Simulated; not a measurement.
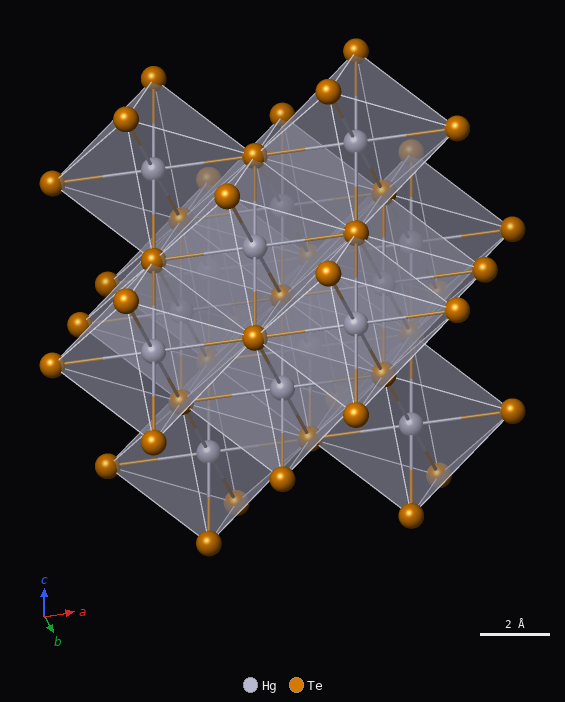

**Figure 1.** The structure (polyhedral view of the cell 4 times as large as that of the calculation, set on its symmetry axes, seen at an oblique angle; polyhedra are completed across the faces of the cell). An atom can appear more than once, as a periodic image.

# Single-point calculation, with input and output: HgTe

The run: single-point calculation of HgTe (Fm-3m, 2 atoms in the cell). Method and program: DFT, PBE, plane waves, PAW, no spin polarisation.

The structure was built on a prototype by a generator. The geometry comes from this level: r2SCAN. It belongs to a series of runs on one base structure; here: scf.occupations = methfessel_paxton 0.2.

**Input**
```yaml
crystal:
  lattice:
    - [0.0, 3.0434522825, 3.0434522825]
    - [3.0434522825, 0.0, 3.0434522825]
    - [3.0434522825, 3.0434522825, 0.0]
  atoms:
    - { symbol: Hg, position: [0.0, 0.0, 0.0] }
    - { symbol: Te, position: [0.5, 0.5, 0.5] }
kpoints:
  mp_grid: { grid: [6, 6, 6] }
hamiltonian:
  xc: pbe
scf:
  occupations: { method: methfessel_paxton, width: 0.2 }
  n_extra_bands: 4
output:
  forces: true
  stress: true
  eigenvalues: true
```

Launched with:
```bash
dft run input.yaml --threads 4 --pin off --max-ram 3686MiB --backend cpu --events-out ev --progress --plain --runs-dir out
```

**What the program printed**
```
scf.n_extra_bands = 4 over 18 filled bands (N_el = 36.0): the run solves 22 bands
Engine: dft, aarch64-unknown-linux-gnu
Pseudopotentials: kind: paw
Pseudopotential: Hg, paw, valence charge 20, recommended cutoff 420 eV (normal), Hg.paw
Pseudopotential: Te, paw, valence charge 16, recommended cutoff 420 eV (normal), Te.paw
Functional definition: PBE
  parameter kappa = 0.804
  parameter beta = 0.06672455060314922
  exchange = pbe_x(kappa = kappa, mu = beta*pi^2/3)
  correlation = pbe_c(beta = beta)
Crystal: 2 atoms, lattice volume = 56.381 Å³
Basis set: ecut = 420 eV, 1067 PW (Γ), exchange–correlation on 60×60×60 points (8 copies of the dense FFT grid, shifted against one another)
Bands: 22, of which v1, the nominal top of the filled ones, is band 18 counted from 1 (17 counted from 0)
Symmetry: 48 space group operations
Space group: Fm-3m (ITA 225), of the structure as read, at distance tolerance 3.8e-5 Å
k-points: 16 of 216
Non-local potential: Hg, projectors of the file, l = 0: 3, l = 1: 2, l = 2: 2, l = 3: 1
Non-local potential: Te, projectors of the file, l = 0: 2, l = 1: 2, l = 2: 2, l = 3: 2
PAW form: soft (Blöchl's): semilocal exchange-correlation on the pseudo side does not see the compensation charge
PAW one-centre angular grid: Hg, 590 points (default); XC on 64 Gauss nodes
PAW one-centre angular grid: Te, 590 points (default); XC on 64 Gauss nodes
Initial density: superposition of atomic densities (neutral atoms: chi_scale 0, normalization atom), corrected by the library's trained network
Initial wavefunctions: pseudopotential atomic-orbital guess
Functional: x = pbe(κ = 0.804, μ = 0.2195149727645171), c = pbe(β = 0.06672455060314922)
SCF iter   1: F=—  HF=-20793.481177 eV  |F-HF|=—  |Δ(HF+E_count)|=         —  Δρ=1.55e-3  dr2=2.30e-3  ethr=1.77e-3  ⟨swp⟩=5.3  Hψ=1510  notcnv=0
preconditioner: auto → LDOS  [metal: Δε(μ)=0.129 eV  Ē_g=10.503 eV  σ=0.200 eV  W_gap=0.48  n_scr=14 (ndim 8)  ℏωp=21.0 eV  f_vac=0.026  D(μ)=1.68/eV (n_scr^D=14)  β→1.0]
SCF iter   2: F=—  HF=-20793.480685 eV  |F-HF|=—  |Δ(HF+E_count)|=   4.92e-4  S|Δr|=    0.00e0  Δρ=9.53e-4  dr2=4.26e-4  ethr=6.38e-6  ⟨swp⟩=2.9  Hψ=836  notcnv=0
SCF iter   3: F=—  HF=-20793.480614 eV  |F-HF|=—  |Δ(HF+E_count)|=   7.13e-5  S|Δr|=    0.00e0  Δρ=3.07e-4  dr2=7.15e-5  ethr=1.18e-6  ⟨swp⟩=2.0  Hψ=615  notcnv=0
SCF iter   4: F=—  HF=-20793.480591 eV  |F-HF|=—  |Δ(HF+E_count)|=   2.28e-5  S|Δr|=    0.00e0  Δρ=7.01e-5  dr2=3.99e-6  ethr=1.99e-7  ⟨swp⟩=2.2  Hψ=529  notcnv=0
SCF iter   5: F=—  HF=-20793.480590 eV  |F-HF|=—  |Δ(HF+E_count)|=   1.07e-6  S|Δr|=    0.00e0  Δρ=1.29e-5  dr2=1.71e-7  ethr=1.11e-8  ⟨swp⟩=1.9  Hψ=392  notcnv=0
SCF iter   6: F=-20793.480590 eV  HF=-20793.480590 eV  |F-HF|=2.14e-9  |Δ(HF+E_count)|=   5.57e-8  S|Δr|=    0.00e0  Δρ=2.29e-6  dr2=1.60e-9  ethr=2.78e-10  ⟨swp⟩=6.9  Hψ=1586  notcnv=0
SCF 1 converged in 6 iterations: F = -20793.480590 eV  dr2 = 1.60e-9
  greatest PAW one-centre occupation: 1.000 electrons in one spin orbital (limit 2), on the Hg atom at site 0 (counted from 0), in its partial waves of l = 0
```

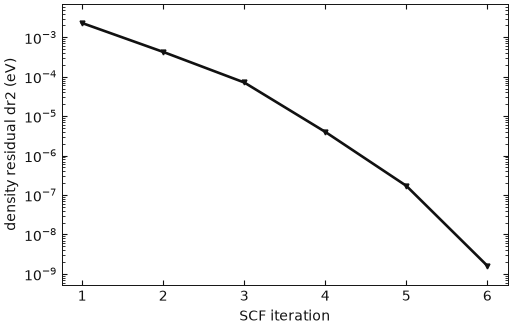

**Figure 2.** Convergence of the self-consistent field: density residual dr2 against the SCF iteration. The residual falls at every step.

```
SCF converged after 6 iterations
Stability not checked: this state was not tested for a lower state beside it, because cold or Methfessel-Paxton smearing, or corrected tetrahedra, fill the levels in a way that the test cannot read (fill_not_monotonic; see scf.lower_state_search)
Free energy (F): -20793.480590 eV
Harris-Foulkes:  -20793.480590 eV  (|F-HF|=2.14e-9)
Internal energy: -20793.472369 eV  (E = F + TS)
E sigma→0 (E₀):  -20793.478535 eV
Entropy (-TS):   -0.008220 eV (-4.110 meV/atom)
Fermi energy:    11.307281 eV
--- Per-component energies (eV) ---
  E_band       = -675.292435
  E_kinetic    = 783.724056
  E_local      = -3977.321051  (includes V_loc(G=0)·N_el)
  E_nonlocal   = -237.960319
  E_hartree    = 1971.755362
  E_xc         = -344.647634
  E_vxc        = -366.377263  (∫ρ·V_xc dr)
  E_paw        = -14606.491730  (= ΣΔE_a)
  E_vpaw       = -820.868133  (= ΣTr[D̂ρ^β])
  E_aug_tail   = 0.000761  (compensation charges beyond the density's cutoff)
  E_ewald      = -4382.531815
  E_smearing   = -0.008220  (= −TS)
  E_closure    = -0.000000  (closes the sum)
  Σ components = -20793.480590   (vs F -20793.480590, Δ=0.00e0)
--- Forces (eV/Å), atoms counted from 1 ---
  atom   1  Hg    -0.00000000    -0.00000000     0.00000000
  atom   2  Te     0.00000000    -0.00000000     0.00000000
  max |Σ_I F_I| component: 2.50e-29 eV/Å
--- Stress (GPa, compression-positive) ---
        1.234826       0.000000       0.000000
       -0.000000       1.234826       0.000000
       -0.000000       0.000000       1.234826
  P = ⅓ Tr σ = 1.2348 GPa (12.348 kbar)
--- Band table (eV; the first three rows and the last of 16) ---
  k-point 0: bands = ["-103.4617", "-51.9096", "-51.9096", "-51.9096", "-25.4649", "-25.4649", "-25.4642", "-25.4642", "-25.4642", "-0.8572", "4.5166", "4.5166", "4.5750", "4.5750", "4.5750", "10.3056", "10.4912", "10.4912", "10.4912", "18.9375", "18.9375", "18.9375"]
  k-point 1: bands = ["-103.4617", "-51.9097", "-51.9096", "-51.9096", "-25.4648", "-25.4648", "-25.4641", "-25.4639", "-25.4639", "-0.6193", "4.4265", "4.4265", "4.5390", "4.6128", "4.6128", "8.0926", "10.7092", "10.7092", "12.5523", "16.8179", "17.5068", "17.5068"]
  k-point 2: bands = ["-103.4617", "-51.9099", "-51.9096", "-51.9096", "-25.4647", "-25.4647", "-25.4638", "-25.4632", "-25.4632", "-0.0259", "4.2498", "4.2498", "4.3488", "4.7000", "4.7000", "6.3073", "11.1986", "11.1986", "13.7354", "15.3267", "15.8870", "15.8870"]
  k-point 15: bands = ["-103.4617", "-51.9099", "-51.9098", "-51.9097", "-25.4652", "-25.4641", "-25.4640", "-25.4629", "-25.4623", "0.3018", "4.3903", "4.4855", "4.6629", "4.8211", "5.2944", "7.0862", "7.4354", "8.4070", "11.9064", "16.9938", "17.2421", "19.2080"]
```

**Summary**

| quantity | value |
| --- | --- |
| outcome | converged |
| space group (tolerance 0.01 Å) | Fm-3m (225) |
| electrons treated | 36 |
| free energy | −20793.4806 eV |
| Fermi energy | 11.307 eV |
| band gap | none (metallic) |
| pressure | 1.23 GPa |
| largest force (length of the vector) | under 0.001 eV/Å |
| hardware | 4 threads of Arm Neoverse V1, 112 GiB of memory available, shared host |
| wall time | 0.52 s (CPU time 1.5 s) |
| peak memory | 0.33 GiB |

Settings chosen away from the usual ones: scf.occupations = methfessel_paxton 0.2. Spin–orbit coupling is left out, which matters for Hg.
